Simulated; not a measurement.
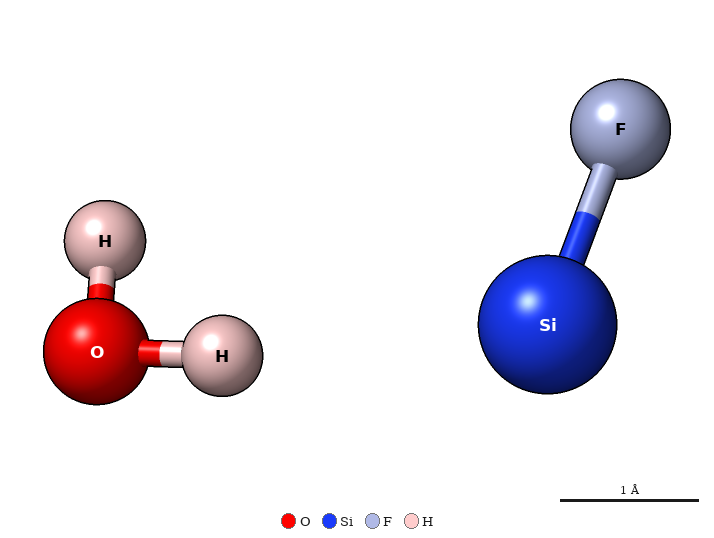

Figure made from data computed with an electronic-structure code.

The picture shows a molecular structure as a ball-and-stick model. Every bond is drawn as one stick, whatever its order.

State: charge −1, singlet.

What does the picture show?

It has 5 atoms: 1 fluorine, 2 hydrogen, 1 oxygen and 1 silicon (FH2OSi(-)). Judged by distances it falls into 2 fragments: H2O, SiF. The point group is Cs. All atoms lie on one plane. Coordination: 1 O bent.

A run of the PBE0-D4/def2-TZVPD calculation behind this (5 atoms in its input) needed 31 s (wall time) on 2 threads of Intel Xeon Platinum 8259CL. The host was shared, so the time is rough. The program was a development build.
